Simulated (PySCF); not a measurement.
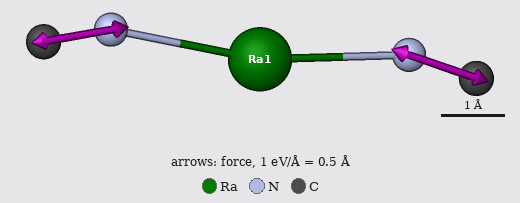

Starting geometry of RaC2N2 with the computed forces as purple arrows. A ball-and-stick model, seen at a tilt.

The start is a saddle point found before, displaced along its imaginary mode.

Theory: RKS PBE, Ra CRENBL with ECP78, N def2-SVP, C def2-SVP; non-relativistic Hamiltonian with scalar-relativistic core potentials; density fitting in PySCF.

Input file:
```
mol = gto.M(atom='''
Ra    -0.02675     0.00063    -0.00000
N      0.24993    -0.00591     2.64483
C     -0.03975     0.00094     3.83877
N      0.24993    -0.00591    -2.64483
C     -0.03975     0.00094    -3.83877''',
    basis={'Ra': 'CRENBL', 'N': 'def2-SVP', 'C': 'def2-SVP'},
    ecp={'Ra': 'CRENBL'},
    charge=0, spin=0)
mf = dft.RKS(mol, xc='PBE')
mf.grids.atom_grid = (50, 194)  # f atoms: at least (60, 302), unpruned
mf = mf.density_fit()  # Ra AutoAux, N def2-universal-JKFIT, C def2-universal-JKFIT
mf.conv_tol = 1e-08; mf.max_cycle = 55
mf.kernel(dm0)
# quasi-Newton relaxation in Cartesian coordinates to a largest gradient under 0.00045 Eh/bohr, steps kept in the point group
```

Run as
```bash
OMP_NUM_THREADS=2 python run.py
```

Q: Is this structure relaxed? If not, where do the atoms go?

A: It isn't relaxed: the largest force vector, on C atoms, is 3.12 eV/Å. The final displacements have little in common with the starting forces (cosine between the two patterns 0.08). The energy falls by 0.340 eV in 11 geometry steps. The largest force component goes from 3 to 0.0089 eV/Å. The largest move after the best rigid fit is that of Ra1, 0.93 Å. By element the largest moves are Ra 0.93 Å, C 0.55 Å, N 0.45 Å. Among the contacts that change: Ra1–N2 2.659 → 2.577 Å, N2–C3 1.229 → 1.194 Å. Bond angles that change, for instance: N2–Ra1–N4 168.1° → 118.4°, Ra1–N2–C3 160.4° → 146.3°. Cost: 26 s on 2 threads of Arm Neoverse V1 (shared host), peak memory 0.75 GiB.
